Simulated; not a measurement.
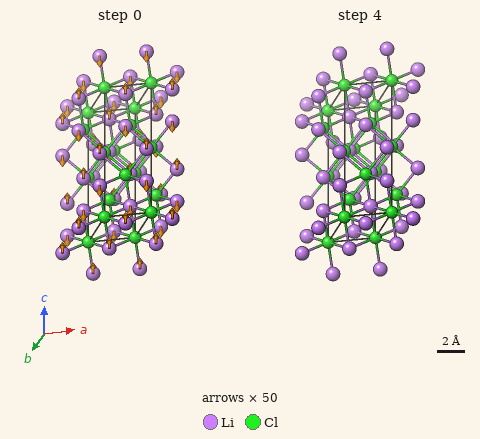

The structure of crystalline LiCl (a generated structure, set up in P6_3/mmc) before (left) and after (right) a relaxation, at one scale. The orange arrows give the displacements (the part carried along by the change of the cell is left out), magnified 50 times.

A ball-and-stick model of the cell of the calculation, seen from a free direction.

These are results of an electronic-structure code, DFT PBE, scalar-relativistic, plane waves, PAW; settings changed, not measurements.

Input file:
```yaml
crystal:
  lattice:
    - [3.58030362, 0.0, 0.0]
    - [-1.79015181, 3.10063389, 0.0]
    - [0.0, 0.0, 11.79774221]
  atoms:
    - { symbol: Li, position: [0.33333333, 0.66666667, 0.875] }
    - { symbol: Li, position: [0.66666667, 0.33333333, 0.125] }
    - { symbol: Li, position: [0.66666667, 0.33333333, 0.375] }
    - { symbol: Li, position: [0.33333333, 0.66666667, 0.625] }
    - { symbol: Cl, position: [0.66666667, 0.33333333, 0.75] }
    - { symbol: Cl, position: [0.0, 0.0, 0.0] }
    - { symbol: Cl, position: [0.33333333, 0.66666667, 0.25] }
    - { symbol: Cl, position: [0.0, 0.0, 0.5] }
basis:
  ecutwfc: 420
kpoints:
  mp_grid: { grid: [6, 6, 2] }
hamiltonian:
  xc: pbe
scf:
  occupations: { method: methfessel_paxton, width: 0.025 }
  n_extra_bands: 1
output:
  forces: true
  eigenvalues: true
  stress: true
relax:
  adjacent_minimum: "off"
  f_tol: 0.01
  max_steps: 80
  cell: { stress_tol: 0.05 }
```

Launched with:
```bash
dft run input.yaml --threads 1 --pin off --max-ram 2048MiB --backend cpu --events-out ev --progress --plain --runs-dir out
```

Summarise the run.

Answer. Over 3 accepted moves (4 points after the start) the energy falls by 29.0 meV per cell of the calculation. Largest force component: 0.097 eV/Å at the start, under 0.0001 eV/Å at the end. The pressure goes from 1.44 to 0.00 GPa. The SCF was repeated once at an unchanged geometry on a basis and grid sized afresh for the cell, which shifted the energy by 0.1 meV per cell of the calculation at most. The largest moves relative to the cell, 0.021 Å, are those of Li1, Li2, Li3 and Li4. Li3 goes along +c. Cl stays in place. The drawn cell changes as follows: a = b 3.580 → 3.621 Å (+1.1 %), c 11.798 → 12.021 Å (+1.9 %); the volume changes by +4.2 %. Near-neighbour distances that change, for instance: Li1–Cl5 2.539 → 2.587 Å, Li1–Cl6 2.539 → 2.563 Å. The space group stays P6_3/mmc (No. 194).

The run behind this (8 atoms in its input) took 18 s of wall time on one thread of Intel Xeon Platinum 8259CL (Skylake/Cascade Lake), with a peak memory of 0.42 GiB. The host was shared, so the time is rough. The program was a development build.
